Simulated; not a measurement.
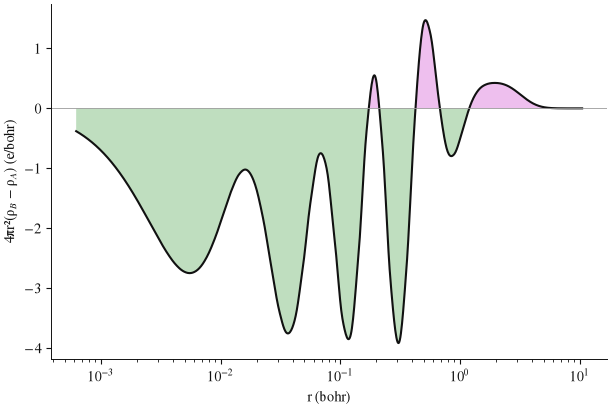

Two nuclei with the same 80 electrons, [Xe] 4f14 5d10 6s2, were computed: Pb²⁺; Tl⁺. The calculation used the in-house radial solver at this level: scalar-relativistic Kohn-Sham, LDA (Slater exchange, Perdew-Wang correlation), spin-polarised, spherical densities, finite nucleus.

The plot shows the radial density of run B less that of run A; on the logarithmic r axis, areas aren't charges.

### Assign A and B and describe the change of the density.

A is Pb²⁺; B is Tl⁺. B holds 1.1 electrons more than A where the difference is positive (most at r = 0.52 bohr) and 1.1 electrons fewer where it is negative (most at r = 0.31 bohr), with no net change. The larger nuclear charge draws every shell in.

Cost: of two timed runs behind this, the shorter needed 11 s of wall time and the longer 13 s, on one thread (processor not recorded).
